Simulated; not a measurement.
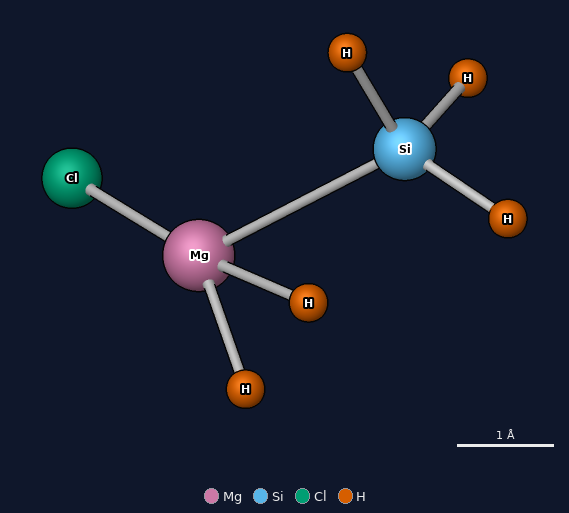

Fig. 1: The input geometry (ball-and-stick view, seen at a tilt). Sticks mark near contacts. Bond lengths as drawn: Cl–Mg 2.20 Å, H–Mg 1.78 to 1.82 Å, H–Si 1.50 Å and Mg–Si 2.84 Å.

MgSiH5Cl: molecular dynamics (part 1 of 4)

System: MgSiH5Cl.
Method: RKS PBE0/def2-SVP.

It belongs to a series of runs on one base structure; here: dynamics from the highest image of the converged band.

## The input
```yaml
crystal:
  periodic: [false, false, false]
  atoms:
    - { symbol: Mg, position_ang: [-1.310265, 0.162706, -0.978996] }
    - { symbol: Si, position_ang: [1.060073, -0.092154, 0.562148] }
    - { symbol: Cl, position_ang: [-1.676518, 0.485492, -3.12383] }
    - { symbol: H, position_ang: [-0.841464, -0.090561, 0.719041] }
    - { symbol: H, position_ang: [-1.978118, -0.073941, 0.700169] }
    - { symbol: H, position_ang: [1.20965, -0.693437, 1.926544] }
    - { symbol: H, position_ang: [1.702789, 1.262943, 0.583855] }
    - { symbol: H, position_ang: [1.833854, -0.960948, -0.388931] }
basis:
  gaussian: { orbitals: def2-SVP }
hamiltonian:
  xc: pbe0
md:
  timestep: 0.5
  n_steps: 200
  ensemble: nve
  temperature: 100.0
  initial_velocities: maxwell_boltzmann
  seed: 10500
```

Run on 2 threads of Intel Xeon (Granite Rapids), 16 GiB of memory available, shared host.

Launched with:
```bash
dft run input.yaml --threads 2 --pin off --max-ram 3072MiB --backend cpu --events-out ev --progress --plain --runs-dir out
```

## Log
```
Engine: dft, x86_64-unknown-linux-gnu
Functional definition: PBE0
  parameter a = 0.25
  parameter kappa = 0.804
  parameter beta = 0.06672455060314922
  exchange = (1 - a)*pbe_x(kappa = kappa, mu = beta*pi^2/3) + a*exact_x
  correlation = pbe_c(beta = beta)
768 factors; integrals over basis functions are off by at most 4.9e-4 eV
mean field evaluation 1: about -25905.7259 eV, gradient 1.8e1 eV
mean field evaluation 2: about -25905.8763 eV, gradient 1.8e1 eV
mean field evaluation 4: about -25906.8981 eV, gradient 3.7e-1 eV
mean field evaluation 8: about -25906.9431 eV, gradient 2.6e-2 eV
mean field -25906.94314362 eV, -952.0626001711 hartree, gradient 5.1e-5 eV, S^2 0.000000; 0 other end points of the search recorded, 0 dependent functions left out
the calculation of the forces begins
reference -25906.94317867 eV, -952.0626014595 hartree; 24, 24 occupied and 55, 55 virtual orbitals, 768 factors
md step     0: t =     0.00 fs  T =   100.0 K  F+E_penalty+E_count = -25906.94314362 eV  E_kin = 0.077556 eV  conserved = -25906.86558762 eV  (24 SCF iters)
these checks for a lower state are left out or cut short: starts, cluster_reference, orbital_swaps, neighbouring_geometries, increment
768 factors; integrals over basis functions are off by at most 4.9e-4 eV
mean field evaluation 16: about -25906.8976 eV, gradient 4.0e-1 eV
mean field -25906.94242805 eV, -952.0625738746 hartree, gradient 8.1e-6 eV, S^2 0.000000; 0 other end points of the search recorded, 0 dependent functions left out
the calculation of the forces begins
reference -25906.94246311 eV, -952.0625751631 hartree; 24, 24 occupied and 55, 55 virtual orbitals, 768 factors
md step     1: t =     0.50 fs  T =    99.1 K  F+E_penalty+E_count = -25906.94242805 eV  E_kin = 0.076846 eV  conserved = -25906.86558242 eV  (23 SCF iters)
[... from here on the SCF iterations and repeated set-up lines of each step are left out, up to the last step ...]
md step     2: t =     1.00 fs  T =    96.3 K  F+E_penalty+E_count = -25906.94022165 eV  E_kin = 0.074655 eV  conserved = -25906.86556639 eV  (23 SCF iters)
md step     3: t =     1.50 fs  T =    91.8 K  F+E_penalty+E_count = -25906.93677581 eV  E_kin = 0.071233 eV  conserved = -25906.86554289 eV  (23 SCF iters)
md step     4: t =     2.00 fs  T =    86.3 K  F+E_penalty+E_count = -25906.93246628 eV  E_kin = 0.066952 eV  conserved = -25906.86551443 eV  (23 SCF iters)
md step     5: t =     2.50 fs  T =    80.3 K  F+E_penalty+E_count = -25906.92774363 eV  E_kin = 0.062259 eV  conserved = -25906.86548501 eV  (23 SCF iters)
md step     6: t =     3.00 fs  T =    74.3 K  F+E_penalty+E_count = -25906.92307470 eV  E_kin = 0.057617 eV  conserved = -25906.86545795 eV  (23 SCF iters)
md step     7: t =     3.50 fs  T =    68.9 K  F+E_penalty+E_count = -25906.91889005 eV  E_kin = 0.053454 eV  conserved = -25906.86543586 eV  (23 SCF iters)
md step     8: t =     4.00 fs  T =    64.6 K  F+E_penalty+E_count = -25906.91554186 eV  E_kin = 0.050122 eV  conserved = -25906.86542024 eV  (23 SCF iters)
md step     9: t =     4.50 fs  T =    61.7 K  F+E_penalty+E_count = -25906.91327829 eV  E_kin = 0.047866 eV  conserved = -25906.86541185 eV  (23 SCF iters)
md step    10: t =     5.00 fs  T =    60.4 K  F+E_penalty+E_count = -25906.91223506 eV  E_kin = 0.046825 eV  conserved = -25906.86540982 eV  (23 SCF iters)
md step    11: t =     5.50 fs  T =    60.6 K  F+E_penalty+E_count = -25906.91244732 eV  E_kin = 0.047035 eV  conserved = -25906.86541237 eV  (23 SCF iters)
md step    12: t =     6.00 fs  T =    62.5 K  F+E_penalty+E_count = -25906.91387801 eV  E_kin = 0.048461 eV  conserved = -25906.86541688 eV  (23 SCF iters)
md step    13: t =     6.50 fs  T =    65.8 K  F+E_penalty+E_count = -25906.91645939 eV  E_kin = 0.051040 eV  conserved = -25906.86541982 eV  (22 SCF iters)
md step    14: t =     7.00 fs  T =    70.6 K  F+E_penalty+E_count = -25906.92014492 eV  E_kin = 0.054726 eV  conserved = -25906.86541875 eV  (23 SCF iters)
md step    15: t =     7.50 fs  T =    76.8 K  F+E_penalty+E_count = -25906.92495860 eV  E_kin = 0.059548 eV  conserved = -25906.86541051 eV  (23 SCF iters)
md step    16: t =     8.00 fs  T =    84.6 K  F+E_penalty+E_count = -25906.93104124 eV  E_kin = 0.065648 eV  conserved = -25906.86539315 eV  (23 SCF iters)
md step    17: t =     8.50 fs  T =    94.5 K  F+E_penalty+E_count = -25906.93868027 eV  E_kin = 0.073313 eV  conserved = -25906.86536739 eV  (23 SCF iters)
md step    18: t =     9.00 fs  T =   107.0 K  F+E_penalty+E_count = -25906.94831020 eV  E_kin = 0.082974 eV  conserved = -25906.86533578 eV  (23 SCF iters)
md step    19: t =     9.50 fs  T =   122.7 K  F+E_penalty+E_count = -25906.96047684 eV  E_kin = 0.095173 eV  conserved = -25906.86530367 eV  (23 SCF iters)
md step    20: t =    10.00 fs  T =   142.4 K  F+E_penalty+E_count = -25906.97575306 eV  E_kin = 0.110471 eV  conserved = -25906.86528167 eV  (25 SCF iters)
md step    21: t =    10.50 fs  T =   166.7 K  F+E_penalty+E_count = -25906.99459168 eV  E_kin = 0.129307 eV  conserved = -25906.86528479 eV  (28 SCF iters)
md step    22: t =    11.00 fs  T =   195.7 K  F+E_penalty+E_count = -25907.01711637 eV  E_kin = 0.151784 eV  conserved = -25906.86533196 eV  (27 SCF iters)
md step    23: t =    11.50 fs  T =   228.8 K  F+E_penalty+E_count = -25907.04286659 eV  E_kin = 0.177425 eV  conserved = -25906.86544203 eV  (27 SCF iters)
md step    24: t =    12.00 fs  T =   264.3 K  F+E_penalty+E_count = -25907.07056516 eV  E_kin = 0.204942 eV  conserved = -25906.86562277 eV  (27 SCF iters)
md step    25: t =    12.50 fs  T =   299.4 K  F+E_penalty+E_count = -25907.09807712 eV  E_kin = 0.232227 eV  conserved = -25906.86585007 eV  (27 SCF iters)
md step    26: t =    13.00 fs  T =   331.1 K  F+E_penalty+E_count = -25907.12286452 eV  E_kin = 0.256824 eV  conserved = -25906.86604043 eV  (27 SCF iters)
md step    27: t =    13.50 fs  T =   357.5 K  F+E_penalty+E_count = -25907.14328643 eV  E_kin = 0.277238 eV  conserved = -25906.86604827 eV  (27 SCF iters)
md step    28: t =    14.00 fs  T =   380.3 K  F+E_penalty+E_count = -25907.16066673 eV  E_kin = 0.294921 eV  conserved = -25906.86574598 eV  (27 SCF iters)
md step    29: t =    14.50 fs  T =   407.0 K  F+E_penalty+E_count = -25907.18084017 eV  E_kin = 0.315637 eV  conserved = -25906.86520273 eV  (28 SCF iters)
md step    30: t =    15.00 fs  T =   448.6 K  F+E_penalty+E_count = -25907.21267864 eV  E_kin = 0.347892 eV  conserved = -25906.86478669 eV  (29 SCF iters)
md step    31: t =    15.50 fs  T =   512.7 K  F+E_penalty+E_count = -25907.26252053 eV  E_kin = 0.397606 eV  conserved = -25906.86491432 eV  (29 SCF iters)
md step    32: t =    16.00 fs  T =   596.7 K  F+E_penalty+E_count = -25907.32832724 eV  E_kin = 0.462741 eV  conserved = -25906.86558665 eV  (29 SCF iters)
md step    33: t =    16.50 fs  T =   687.8 K  F+E_penalty+E_count = -25907.39979322 eV  E_kin = 0.533437 eV  conserved = -25906.86635668 eV  (29 SCF iters)
md step    34: t =    17.00 fs  T =   771.1 K  F+E_penalty+E_count = -25907.46484620 eV  E_kin = 0.598068 eV  conserved = -25906.86677862 eV  (29 SCF iters)
md step    35: t =    17.50 fs  T =   837.6 K  F+E_penalty+E_count = -25907.51637692 eV  E_kin = 0.649644 eV  conserved = -25906.86673308 eV  (29 SCF iters)
md step    36: t =    18.00 fs  T =   887.1 K  F+E_penalty+E_count = -25907.55439969 eV  E_kin = 0.688038 eV  conserved = -25906.86636200 eV  (29 SCF iters)
md step    37: t =    18.50 fs  T =   926.2 K  F+E_penalty+E_count = -25907.58419049 eV  E_kin = 0.718318 eV  conserved = -25906.86587202 eV  (29 SCF iters)
md step    38: t =    19.00 fs  T =   964.1 K  F+E_penalty+E_count = -25907.61316728 eV  E_kin = 0.747741 eV  conserved = -25906.86542597 eV  (25 SCF iters)
md step    39: t =    19.50 fs  T =  1009.7 K  F+E_penalty+E_count = -25907.64825394 eV  E_kin = 0.783120 eV  conserved = -25906.86513411 eV  (29 SCF iters)
md step    40: t =    20.00 fs  T =  1068.8 K  F+E_penalty+E_count = -25907.69401666 eV  E_kin = 0.828935 eV  conserved = -25906.86508209 eV  (29 SCF iters)
md step    41: t =    20.50 fs  T =  1142.3 K  F+E_penalty+E_count = -25907.75125365 eV  E_kin = 0.885907 eV  conserved = -25906.86534626 eV  (27 SCF iters)
md step    42: t =    21.00 fs  T =  1224.8 K  F+E_penalty+E_count = -25907.81587546 eV  E_kin = 0.949911 eV  conserved = -25906.86596468 eV  (27 SCF iters)
md step    43: t =    21.50 fs  T =  1304.5 K  F+E_penalty+E_count = -25907.87857068 eV  E_kin = 1.011727 eV  conserved = -25906.86684371 eV  (28 SCF iters)
md step    44: t =    22.00 fs  T =  1365.5 K  F+E_penalty+E_count = -25907.92667815 eV  E_kin = 1.059059 eV  conserved = -25906.86761893 eV  (28 SCF iters)
md step    45: t =    22.50 fs  T =  1395.7 K  F+E_penalty+E_count = -25907.95008761 eV  E_kin = 1.082433 eV  conserved = -25906.86765492 eV  (27 SCF iters)
md step    46: t =    23.00 fs  T =  1397.7 K  F+E_penalty+E_count = -25907.95053499 eV  E_kin = 1.084008 eV  conserved = -25906.86652728 eV  (27 SCF iters)
md step    47: t =    23.50 fs  T =  1394.7 K  F+E_penalty+E_count = -25907.94658979 eV  E_kin = 1.081676 eV  conserved = -25906.86491342 eV  (29 SCF iters)
md step    48: t =    24.00 fs  T =  1415.8 K  F+E_penalty+E_count = -25907.96250420 eV  E_kin = 1.098068 eV  conserved = -25906.86443669 eV  (29 SCF iters)
md step    49: t =    24.50 fs  T =  1469.3 K  F+E_penalty+E_count = -25908.00515621 eV  E_kin = 1.139501 eV  conserved = -25906.86565542 eV  (29 SCF iters)
md step    50: t =    25.00 fs  T =  1533.4 K  F+E_penalty+E_count = -25908.05645357 eV  E_kin = 1.189223 eV  conserved = -25906.86723081 eV  (29 SCF iters)
md step    51: t =    25.50 fs  T =  1578.4 K  F+E_penalty+E_count = -25908.09197654 eV  E_kin = 1.224172 eV  conserved = -25906.86780432 eV  (29 SCF iters)
md step    52: t =    26.00 fs  T =  1591.0 K  F+E_penalty+E_count = -25908.10121829 eV  E_kin = 1.233933 eV  conserved = -25906.86728483 eV  (29 SCF iters)
md step    53: t =    26.50 fs  T =  1578.4 K  F+E_penalty+E_count = -25908.09042542 eV  E_kin = 1.224134 eV  conserved = -25906.86629177 eV  (29 SCF iters)
md step    54: t =    27.00 fs  T =  1558.4 K  F+E_penalty+E_count = -25908.07405262 eV  E_kin = 1.208671 eV  conserved = -25906.86538148 eV  (29 SCF iters)
md step    55: t =    27.50 fs  T =  1548.8 K  F+E_penalty+E_count = -25908.06604444 eV  E_kin = 1.201205 eV  conserved = -25906.86483898 eV  (29 SCF iters)
md step    56: t =    28.00 fs  T =  1560.3 K  F+E_penalty+E_count = -25908.07489251 eV  E_kin = 1.210123 eV  conserved = -25906.86476947 eV  (25 SCF iters)
md step    57: t =    28.50 fs  T =  1594.2 K  F+E_penalty+E_count = -25908.10162928 eV  E_kin = 1.236432 eV  conserved = -25906.86519743 eV  (29 SCF iters)
md step    58: t =    29.00 fs  T =  1641.9 K  F+E_penalty+E_count = -25908.13942652 eV  E_kin = 1.273357 eV  conserved = -25906.86606910 eV  (29 SCF iters)
md step    59: t =    29.50 fs  T =  1686.1 K  F+E_penalty+E_count = -25908.17478775 eV  E_kin = 1.307642 eV  conserved = -25906.86714601 eV  (29 SCF iters)
md step    60: t =    30.00 fs  T =  1707.1 K  F+E_penalty+E_count = -25908.19184435 eV  E_kin = 1.323978 eV  conserved = -25906.86786630 eV  (29 SCF iters)
md step    61: t =    30.50 fs  T =  1694.1 K  F+E_penalty+E_count = -25908.18134999 eV  E_kin = 1.313881 eV  conserved = -25906.86746889 eV  (29 SCF iters)
md step    62: t =    31.00 fs  T =  1657.8 K  F+E_penalty+E_count = -25908.15150200 eV  E_kin = 1.285703 eV  conserved = -25906.86579869 eV  (28 SCF iters)
md step    63: t =    31.50 fs  T =  1630.1 K  F+E_penalty+E_count = -25908.12846536 eV  E_kin = 1.264256 eV  conserved = -25906.86420911 eV  (29 SCF iters)
md step    64: t =    32.00 fs  T =  1639.2 K  F+E_penalty+E_count = -25908.13574899 eV  E_kin = 1.271286 eV  conserved = -25906.86446306 eV  (21 SCF iters)
md step    65: t =    32.50 fs  T =  1680.6 K  F+E_penalty+E_count = -25908.16962824 eV  E_kin = 1.303375 eV  conserved = -25906.86625324 eV  (29 SCF iters)
md step    66: t =    33.00 fs  T =  1722.2 K  F+E_penalty+E_count = -25908.20337093 eV  E_kin = 1.335702 eV  conserved = -25906.86766919 eV  (29 SCF iters)
md step    67: t =    33.50 fs  T =  1736.2 K  F+E_penalty+E_count = -25908.21423136 eV  E_kin = 1.346507 eV  conserved = -25906.86772483 eV  (29 SCF iters)
md step    68: t =    34.00 fs  T =  1718.0 K  F+E_penalty+E_count = -25908.19922038 eV  E_kin = 1.332393 eV  conserved = -25906.86682749 eV  (29 SCF iters)
md step    69: t =    34.50 fs  T =  1682.5 K  F+E_penalty+E_count = -25908.17063792 eV  E_kin = 1.304899 eV  conserved = -25906.86573892 eV  (29 SCF iters)
md step    70: t =    35.00 fs  T =  1650.3 K  F+E_penalty+E_count = -25908.14483234 eV  E_kin = 1.279883 eV  conserved = -25906.86494896 eV  (22 SCF iters)
md step    71: t =    35.50 fs  T =  1636.8 K  F+E_penalty+E_count = -25908.13412958 eV  E_kin = 1.269474 eV  conserved = -25906.86465593 eV  (22 SCF iters)
md step    72: t =    36.00 fs  T =  1648.2 K  F+E_penalty+E_count = -25908.14317426 eV  E_kin = 1.278265 eV  conserved = -25906.86490948 eV  (22 SCF iters)
md step    73: t =    36.50 fs  T =  1679.1 K  F+E_penalty+E_count = -25908.16792211 eV  E_kin = 1.302244 eV  conserved = -25906.86567765 eV  (22 SCF iters)
md step    74: t =    37.00 fs  T =  1714.3 K  F+E_penalty+E_count = -25908.19634450 eV  E_kin = 1.329559 eV  conserved = -25906.86678584 eV  (29 SCF iters)
md step    75: t =    37.50 fs  T =  1732.9 K  F+E_penalty+E_count = -25908.21172155 eV  E_kin = 1.343958 eV  conserved = -25906.86776388 eV  (25 SCF iters)
md step    76: t =    38.00 fs  T =  1718.3 K  F+E_penalty+E_count = -25908.20045463 eV  E_kin = 1.332624 eV  conserved = -25906.86783104 eV  (29 SCF iters)
md step    77: t =    38.50 fs  T =  1672.7 K  F+E_penalty+E_count = -25908.16372893 eV  E_kin = 1.297257 eV  conserved = -25906.86647207 eV  (29 SCF iters)
md step    78: t =    39.00 fs  T =  1623.4 K  F+E_penalty+E_count = -25908.12361108 eV  E_kin = 1.259054 eV  conserved = -25906.86455716 eV  (25 SCF iters)
md step    79: t =    39.50 fs  T =  1604.9 K  F+E_penalty+E_count = -25908.10875246 eV  E_kin = 1.244658 eV  conserved = -25906.86409413 eV  (20 SCF iters)
md step    80: t =    40.00 fs  T =  1625.0 K  F+E_penalty+E_count = -25908.12591650 eV  E_kin = 1.260295 eV  conserved = -25906.86562118 eV  (25 SCF iters)
md step    81: t =    40.50 fs  T =  1657.2 K  F+E_penalty+E_count = -25908.15263410 eV  E_kin = 1.285255 eV  conserved = -25906.86737899 eV  (24 SCF iters)
md step    82: t =    41.00 fs  T =  1668.2 K  F+E_penalty+E_count = -25908.16160979 eV  E_kin = 1.293760 eV  conserved = -25906.86784981 eV  (24 SCF iters)
md step    83: t =    41.50 fs  T =  1645.9 K  F+E_penalty+E_count = -25908.14359145 eV  E_kin = 1.276476 eV  conserved = -25906.86711532 eV  (24 SCF iters)
md step    84: t =    42.00 fs  T =  1601.5 K  F+E_penalty+E_count = -25908.10803330 eV  E_kin = 1.242063 eV  conserved = -25906.86597059 eV  (25 SCF iters)
md step    85: t =    42.50 fs  T =  1556.1 K  F+E_penalty+E_count = -25908.07185725 eV  E_kin = 1.206825 eV  conserved = -25906.86503237 eV  (25 SCF iters)
md step    86: t =    43.00 fs  T =  1528.0 K  F+E_penalty+E_count = -25908.04960461 eV  E_kin = 1.185027 eV  conserved = -25906.86457761 eV  (20 SCF iters)
md step    87: t =    43.50 fs  T =  1526.4 K  F+E_penalty+E_count = -25908.04848787 eV  E_kin = 1.183804 eV  conserved = -25906.86468402 eV  (20 SCF iters)
md step    88: t =    44.00 fs  T =  1549.2 K  F+E_penalty+E_count = -25908.06681179 eV  E_kin = 1.201476 eV  conserved = -25906.86533581 eV  (20 SCF iters)
md step    89: t =    44.50 fs  T =  1583.3 K  F+E_penalty+E_count = -25908.09430570 eV  E_kin = 1.227907 eV  conserved = -25906.86639891 eV  (25 SCF iters)
md step    90: t =    45.00 fs  T =  1608.2 K  F+E_penalty+E_count = -25908.11470922 eV  E_kin = 1.247226 eV  conserved = -25906.86748347 eV  (24 SCF iters)
md step    91: t =    45.50 fs  T =  1604.8 K  F+E_penalty+E_count = -25908.11244210 eV  E_kin = 1.244586 eV  conserved = -25906.86785588 eV  (24 SCF iters)
md step    92: t =    46.00 fs  T =  1569.3 K  F+E_penalty+E_count = -25908.08388978 eV  E_kin = 1.217061 eV  conserved = -25906.86682855 eV  (24 SCF iters)
md step    93: t =    46.50 fs  T =  1523.5 K  F+E_penalty+E_count = -25908.04642545 eV  E_kin = 1.181568 eV  conserved = -25906.86485754 eV  (25 SCF iters)
md step    94: t =    47.00 fs  T =  1503.4 K  F+E_penalty+E_count = -25908.02987902 eV  E_kin = 1.166004 eV  conserved = -25906.86387539 eV  (20 SCF iters)
md step    95: t =    47.50 fs  T =  1526.1 K  F+E_penalty+E_count = -25908.04859405 eV  E_kin = 1.183560 eV  conserved = -25906.86503416 eV  (20 SCF iters)
md step    96: t =    48.00 fs  T =  1571.4 K  F+E_penalty+E_count = -25908.08565450 eV  E_kin = 1.218698 eV  conserved = -25906.86695684 eV  (25 SCF iters)
md step    97: t =    48.50 fs  T =  1604.0 K  F+E_penalty+E_count = -25908.11178071 eV  E_kin = 1.243971 eV  conserved = -25906.86780998 eV  (22 SCF iters)
md step    98: t =    49.00 fs  T =  1605.0 K  F+E_penalty+E_count = -25908.11212627 eV  E_kin = 1.244809 eV  conserved = -25906.86731744 eV  (25 SCF iters)
md step    99: t =    49.50 fs  T =  1580.8 K  F+E_penalty+E_count = -25908.09223097 eV  E_kin = 1.226015 eV  conserved = -25906.86621608 eV  (25 SCF iters)
md step   100: t =    50.00 fs  T =  1551.0 K  F+E_penalty+E_count = -25908.06807215 eV  E_kin = 1.202866 eV  conserved = -25906.86520644 eV  (25 SCF iters)
md step   101: t =    50.50 fs  T =  1535.1 K  F+E_penalty+E_count = -25908.05516264 eV  E_kin = 1.190524 eV  conserved = -25906.86463896 eV  (19 SCF iters)
md step   102: t =    51.00 fs  T =  1544.5 K  F+E_penalty+E_count = -25908.06246846 eV  E_kin = 1.197843 eV  conserved = -25906.86462553 eV  (20 SCF iters)
md step   103: t =    51.50 fs  T =  1579.6 K  F+E_penalty+E_count = -25908.09020515 eV  E_kin = 1.225036 eV  conserved = -25906.86516896 eV  (20 SCF iters)
md step   104: t =    52.00 fs  T =  1629.3 K  F+E_penalty+E_count = -25908.12976472 eV  E_kin = 1.263594 eV  conserved = -25906.86617097 eV  (25 SCF iters)
md step   105: t =    52.50 fs  T =  1674.1 K  F+E_penalty+E_count = -25908.16565544 eV  E_kin = 1.298339 eV  conserved = -25906.86731679 eV  (29 SCF iters)
```

The PBE0/def2-SVP dynamics run behind this (8 atoms in its input) needed 2.5 min (wall time) on 2 threads of Intel Xeon 6975P-C (Granite Rapids). The machine was shared, and the program was a development build.
